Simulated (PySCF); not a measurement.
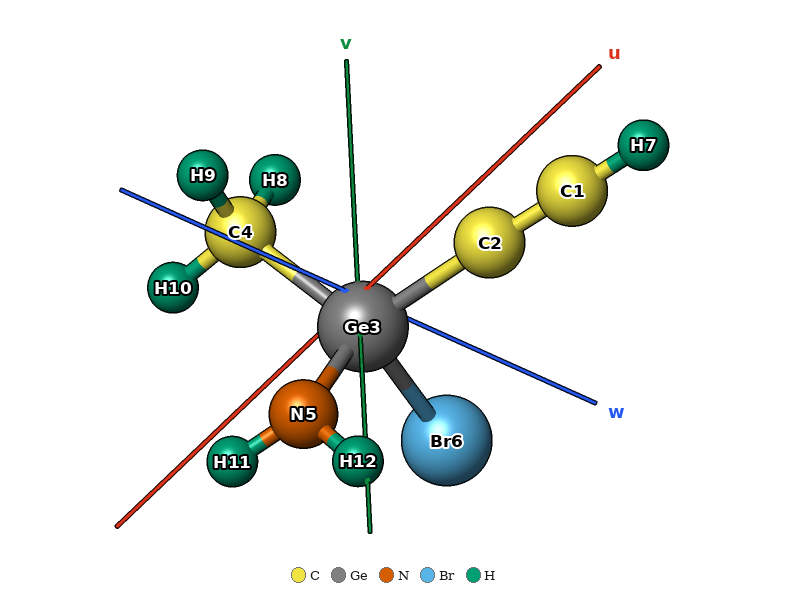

The lines u, v and w are the principal axes of the static dipole polarisability. Computed geometry: GFN2-xTB optimisation. No frequency run is at hand to confirm it as a minimum. Level of theory: CAM-B3LYP/def2-SVPD (PySCF 2.14.0).

Question: Along which axis is the molecule most polarisable, and along which least?

Answer: Most along u, least along v.

Question: Give the three principal values.

Answer: u 104.2, v 81.0, w 94.2 bohr³; mean 93.1, anisotropy 20.1 bohr³.

The geometry is semi-empirical. Around Br, Ge such bond lengths and angles can be off by a tenth of an ångström or more and by several degrees, and values that hang on the shape move with them.

The TDDFT CAM-B3LYP/def2-SVPD run behind this (12 atoms in its input) needed 84 s of wall time on one thread of Arm Neoverse N1, with a peak memory of 0.97 GiB. The host was shared with other jobs, which can slow a run.
